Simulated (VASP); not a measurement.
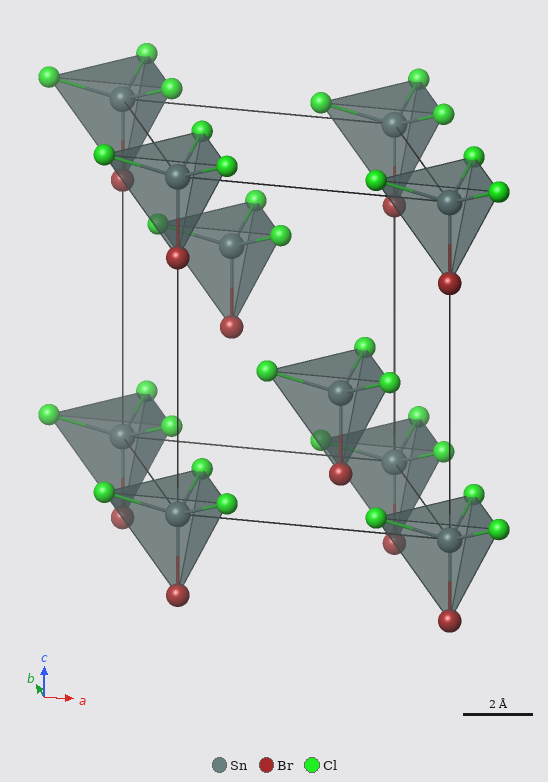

The structure as given in the input (polyhedral view of the cell 3 times as large as that of the calculation, set on its symmetry axes, seen slightly off an axis; polyhedra are completed across the faces of the cell). An atom can appear more than once, as a periodic image.

## Geometry relaxation, with input and output: SnBrCl3 (part 1 of 3)

System: SnBrCl3 (R3m, 5 atoms in the cell).
Method: Kohn-Sham DFT of a periodic cell, PBE, VASP PAW PBE potentials, recommended, no spin polarisation (VASP 6.6.1).

The structure was built on a prototype by a generator; it need not be a known phase.

INCAR
```
SYSTEM = SnBrCl3
ALGO     = Normal         ! electronic algorithm
EDIFF    = 1E-6           ! SCF threshold, eV
EDIFFG   = -0.01          ! ionic threshold
ENCUT    = 520            ! plane-wave cutoff, eV
GGA      = PE             ! functional
IBRION   = 2              ! ionic algorithm
ISIF     = 3              ! what is computed and relaxed
ISMEAR   = 0              ! smearing method
KPAR     = 2            
LASPH    = .TRUE.         ! aspherical terms in the spheres
LCHARG   = .FALSE.        ! write CHGCAR
LREAL    = .FALSE.        ! projectors in reciprocal space
LWAVE    = .FALSE.        ! write WAVECAR
NELM     = 120            ! most SCF steps
NSW      = 90             ! ionic steps
PREC     = Accurate       ! precision mode
SIGMA    = 0.03           ! smearing width, eV
```

KPOINTS
```
k-points
0
G
  4 4 4
  0 0 0
```

POSCAR
```
SnBrCl3
1.0
    4.2009252100      2.4254053000      3.4210000200
   -4.2009252100      2.4254053000      3.4210000200
    0.0000000000     -4.8508106000      3.4210000200
Sn Br Cl
1 1 3
Direct
    0.9986070600      0.9986070600      0.9986070600
    0.7590085000      0.7590085000      0.7590085000
    0.2261692900      0.7749938500      0.2261692900
    0.2261692900      0.2261692900      0.7749938500
    0.7749938500      0.2261692900      0.2261692900
```

Run as:
```bash
cat potpaw_PBE.64/Sn_d/POTCAR potpaw_PBE.64/Br/POTCAR potpaw_PBE.64/Cl/POTCAR > POTCAR
mpirun -np 2 vasp_std > vasp.out
```

OSZICAR
```
N       E                     dE             d eps       ncg     rms          rms(c)
DAV:   1     0.389304229881E+03    0.38930E+03   -0.18241E+04   650   0.155E+03
DAV:   2     0.359994440347E+02   -0.35330E+03   -0.34788E+03   797   0.341E+02
DAV:   3    -0.145182892167E+02   -0.50518E+02   -0.49743E+02   764   0.145E+02
DAV:   4    -0.162365420980E+02   -0.17183E+01   -0.17118E+01   820   0.331E+01
DAV:   5    -0.162914630752E+02   -0.54921E-01   -0.54865E-01   916   0.541E+00    0.905E+00
DAV:   6    -0.154357435240E+02    0.85572E+00   -0.13203E+00   984   0.165E+01    0.667E+00
DAV:   7    -0.153491893027E+02    0.86554E-01   -0.50909E-01   931   0.579E+00    0.226E+00
DAV:   8    -0.153470693372E+02    0.21200E-02   -0.59797E-02   950   0.241E+00    0.628E-01
DAV:   9    -0.153480470721E+02   -0.97773E-03   -0.66825E-03   876   0.768E-01    0.163E-01
DAV:  10    -0.153483562139E+02   -0.30914E-03   -0.67143E-04   804   0.161E-01    0.954E-02
DAV:  11    -0.153485828412E+02   -0.22663E-03   -0.19038E-04   709   0.889E-02    0.289E-02
DAV:  12    -0.153485968171E+02   -0.13976E-04   -0.23318E-05  1011   0.462E-02    0.169E-02
DAV:  13    -0.153486030480E+02   -0.62309E-05   -0.11714E-05   682   0.308E-02    0.388E-03
DAV:  14    -0.153486032344E+02   -0.18639E-06   -0.93397E-07   632   0.789E-03
   1 F= -.15348603E+02 E0= -.15348603E+02  d E =-.153486E+02
       N       E                     dE             d eps       ncg     rms          rms(c)
DAV:   1    -0.153496114325E+02   -0.10084E-02   -0.27833E-01   764   0.319E+00    0.434E-01
DAV:   2    -0.153498123405E+02   -0.20091E-03   -0.13720E-02   786   0.953E-01    0.126E-01
DAV:   3    -0.153494066732E+02    0.40567E-03   -0.71279E-04   913   0.231E-01    0.778E-02
DAV:   4    -0.153492486062E+02    0.15807E-03   -0.42251E-04   805   0.178E-01    0.273E-02
DAV:   5    -0.153492481764E+02    0.42982E-06   -0.83438E-05   762   0.691E-02    0.234E-02
DAV:   6    -0.153492473823E+02    0.79413E-06   -0.53706E-06   833   0.203E-02
   2 F= -.15349247E+02 E0= -.15349247E+02  d E =-.644148E-03
       N       E                     dE             d eps       ncg     rms          rms(c)
DAV:   1    -0.153493912476E+02   -0.14307E-03   -0.21719E-02   764   0.884E-01    0.117E-01
DAV:   2    -0.153494045126E+02   -0.13265E-04   -0.10713E-03   801   0.267E-01    0.355E-02
DAV:   3    -0.153493725469E+02    0.31966E-04   -0.56599E-05   913   0.656E-02    0.223E-02
DAV:   4    -0.153493615336E+02    0.11013E-04   -0.30635E-05   829   0.485E-02    0.718E-03
DAV:   5    -0.153493621579E+02   -0.62430E-06   -0.60668E-06   677   0.181E-02
   3 F= -.15349362E+02 E0= -.15349362E+02  d E =-.758924E-03
       N       E                     dE             d eps       ncg     rms          rms(c)
DAV:   1    -0.153519184054E+02   -0.25569E-02   -0.10234E-01   871   0.292E+00    0.288E-01
DAV:   2    -0.153503914464E+02    0.15270E-02   -0.63245E-03   871   0.768E-01    0.108E-01
DAV:   3    -0.153500091010E+02    0.38235E-03   -0.13339E-03   873   0.392E-01    0.598E-02
DAV:   4    -0.153499853400E+02    0.23761E-04   -0.97849E-05  1007   0.773E-02    0.257E-02
DAV:   5    -0.153499739263E+02    0.11414E-04   -0.90887E-06   771   0.474E-02    0.531E-03
DAV:   6    -0.153499733471E+02    0.57918E-06   -0.13554E-06   393   0.115E-02
   4 F= -.15349973E+02 E0= -.15349973E+02  d E =-.611189E-03
       N       E                     dE             d eps       ncg     rms          rms(c)
DAV:   1    -0.153689656189E+02   -0.18992E-01   -0.92028E-01   871   0.879E+00    0.863E-01
DAV:   2    -0.153552784708E+02    0.13687E-01   -0.56439E-02   871   0.230E+00    0.322E-01
DAV:   3    -0.153518420942E+02    0.34364E-02   -0.11956E-02   874   0.117E+00    0.178E-01
DAV:   4    -0.153516790203E+02    0.16307E-03   -0.86260E-04  1014   0.231E-01    0.783E-02
DAV:   5    -0.153516108375E+02    0.68183E-04   -0.85007E-05   765   0.144E-01    0.157E-02
DAV:   6    -0.153516097202E+02    0.11174E-05   -0.14932E-05   759   0.359E-02    0.677E-03
DAV:   7    -0.153516093448E+02    0.37544E-06   -0.11496E-06   460   0.887E-03
   5 F= -.15351609E+02 E0= -.15351609E+02  d E =-.224719E-02
       N       E                     dE             d eps       ncg     rms          rms(c)
DAV:   1    -0.154225443638E+02   -0.70935E-01   -0.36750E+00   871   0.177E+01    0.172E+00
DAV:   2    -0.153685869486E+02    0.53957E-01   -0.22298E-01   871   0.458E+00    0.641E-01
DAV:   3    -0.153548900589E+02    0.13697E-01   -0.47521E-02   877   0.230E+00    0.357E-01
DAV:   4    -0.153542779439E+02    0.61212E-03   -0.33337E-03  1015   0.457E-01    0.160E-01
DAV:   5    -0.153540313666E+02    0.24658E-03   -0.36079E-04   773   0.294E-01    0.313E-02
DAV:   6    -0.153540302508E+02    0.11157E-05   -0.61603E-05   768   0.740E-02    0.132E-02
DAV:   7    -0.153540299865E+02    0.26432E-06   -0.57312E-06   814   0.175E-02
   6 F= -.15354030E+02 E0= -.15354030E+02  d E =-.466783E-02
       N       E                     dE             d eps       ncg     rms          rms(c)
DAV:   1    -0.156220628018E+02   -0.26803E+00   -0.14655E+01   871   0.359E+01    0.342E+00
DAV:   2    -0.154134443347E+02    0.20862E+00   -0.87151E-01   871   0.910E+00    0.127E+00
DAV:   3    -0.153590378404E+02    0.54406E-01   -0.18747E-01   887   0.447E+00    0.717E-01
DAV:   4    -0.153565914456E+02    0.24464E-02   -0.12429E-02  1025   0.897E-01    0.338E-01
DAV:   5    -0.153555817678E+02    0.10097E-02   -0.16130E-03   800   0.612E-01    0.634E-02
DAV:   6    -0.153555808309E+02    0.93691E-06   -0.26487E-04   808   0.154E-01    0.254E-02
DAV:   7    -0.153555815754E+02   -0.74452E-06   -0.24386E-05   912   0.343E-02    0.124E-02
DAV:   8    -0.153555805631E+02    0.10123E-05   -0.19347E-06   581   0.127E-02    0.499E-03
DAV:   9    -0.153555813691E+02   -0.80607E-06   -0.10940E-06   486   0.810E-03
   7 F= -.15355581E+02 E0= -.15355581E+02  d E =-.621921E-02
       N       E                     dE             d eps       ncg     rms          rms(c)
DAV:   1    -0.153640181694E+02   -0.84376E-02   -0.47162E-01   735   0.576E+00    0.585E-01
DAV:   2    -0.153585601374E+02    0.54580E-02   -0.27991E-02   823   0.155E+00    0.223E-01
DAV:   3    -0.153567841332E+02    0.17760E-02   -0.42975E-03   874   0.745E-01    0.122E-01
DAV:   4    -0.153566262352E+02    0.15790E-03   -0.60259E-04  1065   0.210E-01    0.519E-02
DAV:   5    -0.153565963380E+02    0.29897E-04   -0.31235E-05  1015   0.661E-02    0.115E-02
DAV:   6    -0.153565947695E+02    0.15685E-05   -0.61447E-06   698   0.179E-02    0.435E-03
DAV:   7    -0.153565943815E+02    0.38804E-06   -0.54773E-07   330   0.794E-03
   8 F= -.15356594E+02 E0= -.15356594E+02  d E =-.101301E-02
       N       E                     dE             d eps       ncg     rms          rms(c)
DAV:   1    -0.153989376325E+02   -0.42343E-01   -0.26491E+00   735   0.137E+01    0.138E+00
DAV:   2    -0.153685179819E+02    0.30420E-01   -0.15563E-01   823   0.368E+00    0.525E-01
DAV:   3    -0.153585345425E+02    0.99834E-02   -0.24188E-02   874   0.176E+00    0.288E-01
DAV:   4    -0.153577095882E+02    0.82495E-03   -0.33285E-03  1066   0.491E-01    0.125E-01
DAV:   5    -0.153575726662E+02    0.13692E-03   -0.18087E-04  1025   0.164E-01    0.253E-02
DAV:   6    -0.153575709595E+02    0.17068E-05   -0.37730E-05   905   0.421E-02    0.107E-02
DAV:   7    -0.153575702978E+02    0.66167E-06   -0.14573E-06   529   0.113E-02
   9 F= -.15357570E+02 E0= -.15357570E+02  d E =-.198893E-02
       N       E                     dE             d eps       ncg     rms          rms(c)
DAV:   1    -0.153616087354E+02   -0.40378E-02   -0.14903E-01   873   0.365E+00    0.370E-01
DAV:   2    -0.153589150741E+02    0.26937E-02   -0.10305E-02   871   0.999E-01    0.141E-01
DAV:   3    -0.153582042667E+02    0.71081E-03   -0.24538E-03   879   0.530E-01    0.741E-02
DAV:   4    -0.153581672790E+02    0.36988E-04   -0.18998E-04  1053   0.103E-01    0.309E-02
DAV:   5    -0.153581531508E+02    0.14128E-04   -0.13931E-05   907   0.511E-02    0.691E-03
DAV:   6    -0.153581527187E+02    0.43213E-06   -0.24480E-06   567   0.125E-02
  10 F= -.15358153E+02 E0= -.15358153E+02  d E =-.582421E-03
       N       E                     dE             d eps       ncg     rms          rms(c)
DAV:   1    -0.153903220001E+02   -0.32169E-01   -0.13420E+00   873   0.110E+01    0.111E+00
DAV:   2    -0.153662515652E+02    0.24070E-01   -0.92040E-02   871   0.299E+00    0.422E-01
DAV:   3    -0.153598765890E+02    0.63750E-02   -0.21982E-02   880   0.157E+00    0.223E-01
DAV:   4    -0.153596198300E+02    0.25676E-03   -0.16821E-03  1044   0.308E-01    0.946E-02
DAV:   5    -0.153595296379E+02    0.90192E-04   -0.12767E-04   899   0.154E-01    0.209E-02
DAV:   6    -0.153595285765E+02    0.10615E-05   -0.24076E-05   794   0.375E-02    0.996E-03
DAV:   7    -0.153595276035E+02    0.97294E-06   -0.18088E-06   629   0.115E-02
  11 F= -.15359528E+02 E0= -.15359528E+02  d E =-.195731E-02
       N       E                     dE             d eps       ncg     rms          rms(c)
DAV:   1    -0.154815831764E+02   -0.12205E+00   -0.53451E+00   872   0.223E+01    0.220E+00
DAV:   2    -0.153871942385E+02    0.94389E-01   -0.36252E-01   871   0.594E+00    0.837E-01
DAV:   3    -0.153619568119E+02    0.25237E-01   -0.86823E-02   878   0.308E+00    0.448E-01
DAV:   4    -0.153609938567E+02    0.96296E-03   -0.65012E-03  1061   0.610E-01    0.196E-01
DAV:   5    -0.153606574246E+02    0.33643E-03   -0.53110E-04   901   0.310E-01    0.418E-02
DAV:   6    -0.153606546738E+02    0.27508E-05   -0.10222E-04   800   0.755E-02    0.201E-02
DAV:   7    -0.153606527219E+02    0.19519E-05   -0.84637E-06   800   0.229E-02    0.836E-03
DAV:   8    -0.153606523074E+02    0.41458E-06   -0.63559E-07   563   0.786E-03
  12 F= -.15360652E+02 E0= -.15360652E+02  d E =-.308201E-02
       N       E                     dE             d eps       ncg     rms          rms(c)
DAV:   1    -0.153615233964E+02   -0.87067E-03   -0.37884E-02   872   0.183E+00    0.186E-01
DAV:   2    -0.153608500252E+02    0.67337E-03   -0.26161E-03   871   0.501E-01    0.709E-02
DAV:   3    -0.153606709330E+02    0.17909E-03   -0.61666E-04   880   0.266E-01    0.373E-02
DAV:   4    -0.153606579573E+02    0.12976E-04   -0.47876E-05  1061   0.520E-02    0.155E-02
DAV:   5    -0.153606526408E+02    0.53166E-05   -0.35105E-06   795   0.258E-02    0.332E-03
DAV:   6    -0.153606524094E+02    0.23134E-06   -0.61096E-07   329   0.684E-03
  13 F= -.15360652E+02 E0= -.15360652E+02  d E =-.308211E-02
       N       E                     dE             d eps       ncg     rms          rms(c)
DAV:   1    -0.153608027197E+02   -0.15008E-03   -0.64647E-03   872   0.753E-01    0.771E-02
DAV:   2    -0.153606818823E+02    0.12084E-03   -0.44727E-04   871   0.207E-01    0.294E-02
DAV:   3    -0.153606514349E+02    0.30447E-04   -0.10457E-04   873   0.110E-01    0.153E-02
DAV:   4    -0.153606529489E+02   -0.15139E-05   -0.75868E-06   855   0.215E-02    0.632E-03
DAV:   5    -0.153606540778E+02   -0.11289E-05   -0.10884E-06   325   0.111E-02    0.142E-03
DAV:   6    -0.153606541168E+02   -0.39044E-07   -0.28477E-07   325   0.484E-03
  14 F= -.15360654E+02 E0= -.15360654E+02  d E =-.308382E-02
       N       E                     dE             d eps       ncg     rms          rms(c)
DAV:   1    -0.153615893866E+02   -0.93531E-03   -0.35278E-02   871   0.174E+00    0.180E-01
DAV:   2    -0.153609217280E+02    0.66766E-03   -0.20009E-03   871   0.468E-01    0.734E-02
DAV:   3    -0.153607246203E+02    0.19711E-03   -0.54696E-04   871   0.257E-01    0.354E-02
DAV:   4    -0.153607099160E+02    0.14704E-04   -0.41071E-05   964   0.517E-02    0.152E-02
DAV:   5    -0.153607041343E+02    0.57817E-05   -0.46447E-06   796   0.273E-02    0.307E-03
DAV:   6    -0.153607038574E+02    0.27685E-06   -0.93118E-07   331   0.104E-02
  15 F= -.15360704E+02 E0= -.15360704E+02  d E =-.497406E-04
       N       E                     dE             d eps       ncg     rms          rms(c)
DAV:   1    -0.153609440544E+02   -0.23992E-03   -0.93406E-03   871   0.890E-01    0.925E-02
DAV:   2    -0.153607696516E+02    0.17440E-03   -0.52869E-04   871   0.240E-01    0.377E-02
DAV:   3    -0.153607175484E+02    0.52103E-04   -0.14486E-04   871   0.132E-01    0.182E-02
DAV:   4    -0.153607123042E+02    0.52442E-05   -0.10904E-05   940   0.266E-02    0.781E-03
DAV:   5    -0.153607098883E+02    0.24159E-05   -0.99517E-07   444   0.141E-02    0.135E-03
DAV:   6    -0.153607097504E+02    0.13787E-06   -0.43151E-07   328   0.728E-03
  16 F= -.15360710E+02 E0= -.15360710E+02  d E =-.556336E-04
```

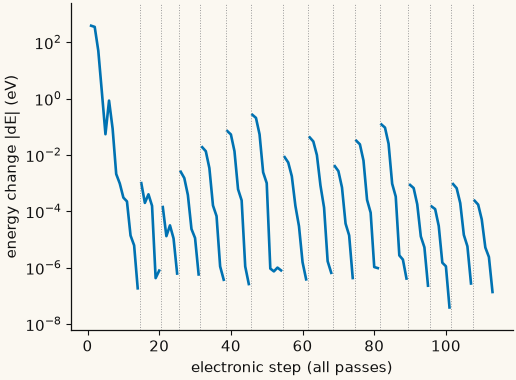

Convergence of the self-consistent field: energy change |dE| against the electronic step. Each stretch between dotted lines is the SCF of one geometry step of a relaxation. The 16 ionic steps take 5 to 14 electronic steps each. The density is held fixed in the first few steps, and dE rises again when its update begins.

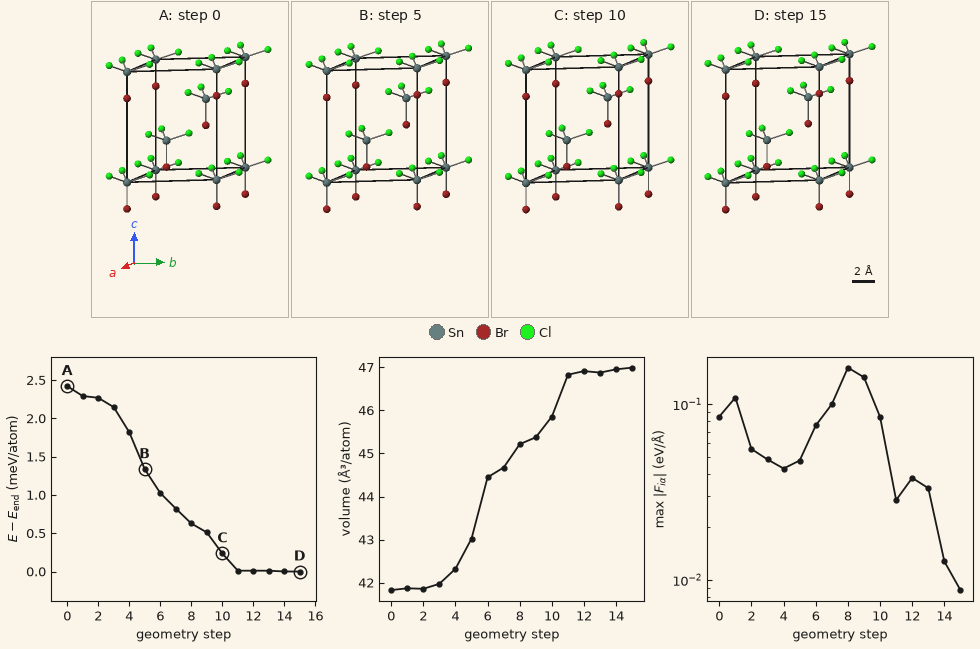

Frames of the relaxation (ball-and-stick view of the cell 3 times as large as that of the calculation, set on its symmetry axes, with bonded neighbours outside it, seen slightly off an axis) above the curves, on which the letters mark them (steps are counted from 0).

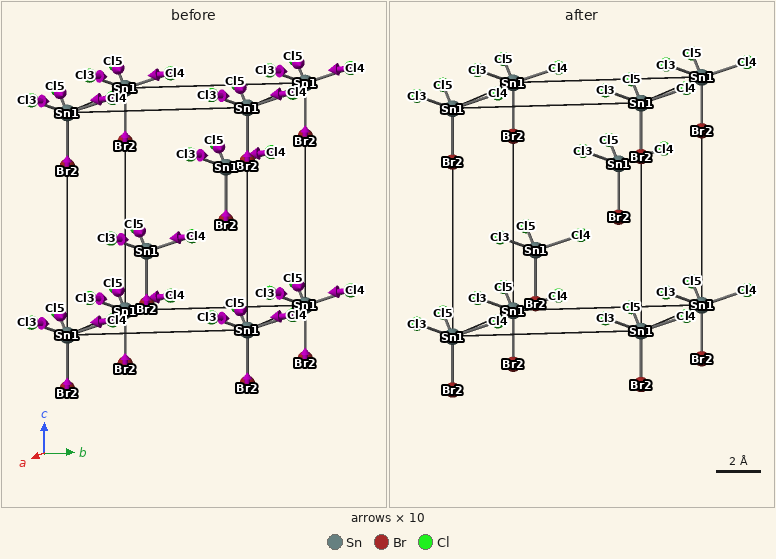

Before (left) and after (right) the relaxation, at one scale (ball-and-stick view of the cell 3 times as large as that of the calculation, set on its symmetry axes, with bonded neighbours outside it, seen slightly off an axis). The pink arrows give the displacements (without the part carried along by the change of the cell), magnified 10 times. After 15 geometry steps the energy has fallen by 2.4 meV per atom. The largest force component goes from 0.085 to 0.0088 eV/Å. The largest moves relative to the cell, 0.11 Å, are those of Cl3, Cl4 and Cl5. Largest moves by element: Cl 0.11 Å, Br 0.05 Å. Sn stays in place. The volume changes by +12.3 %, with a = b 8.402 → 8.796 Å (+4.7 %), c 10.263 → 10.520 Å (+2.5 %). Distances before and after: Sn1–Cl3 2.327 → 2.322 Å, Sn1–Br2 2.459 → 2.464 Å. The space group stays R3m (No. 160). (Atoms are counted from 1 in the order of the input.)

Parts of OUTCAR
```
SYSTEM = SnBrCl3
   EDIFF = 1E-6
   EDIFFG = -0.01
   ENCUT = 520
   GGA = PE
   IBRION = 2
   ISIF = 3
   ISMEAR = 0
   LASPH = .TRUE.
   LREAL = .FALSE.
   NELM = 120
   NSW = 90
   PREC = Accurate

 ion  position               nearest neighbor table
   1  0.999  0.999  0.999-   4 2.33   3 2.33   5 2.33   2 2.46
   2  0.759  0.759  0.759-   1 2.46
   3  0.226  0.775  0.226-   1 2.33
   4  0.226  0.226  0.775-   1 2.33
   5  0.775  0.226  0.226-   1 2.33

  LATTYP: Found a trigonal (rhomboedric) cell.
 ALAT       =     5.9357901434
 COS(alpha) =    -0.0017579982

  Lattice vectors:

 A1 = (   4.2009252100,   2.4254053000,   3.4210000200)
 A2 = (  -4.2009252100,   2.4254053000,   3.4210000200)
 A3 = (   0.0000000000,  -4.8508106000,   3.4210000200)

Analysis of symmetry for initial positions (statically):
=====================================================================
 Subroutine PRICEL returns:
 Original cell was already a primitive cell.

 Routine SETGRP: Setting up the symmetry group for a
 trigonal (rhombohedral) supercell.

 Subroutine GETGRP returns: Found  6 space group operations
 (whereof  6 operations were pure point group operations)
 out of a pool of 12 trial point group operations.

The static configuration has the point symmetry C_3v.
```

The PBE cell relaxation behind this (5 atoms in its input) took 6.2 min on 2 MPI ranks of AMD EPYC 7R13 (Zen 3). The host was shared, so the time is rough.
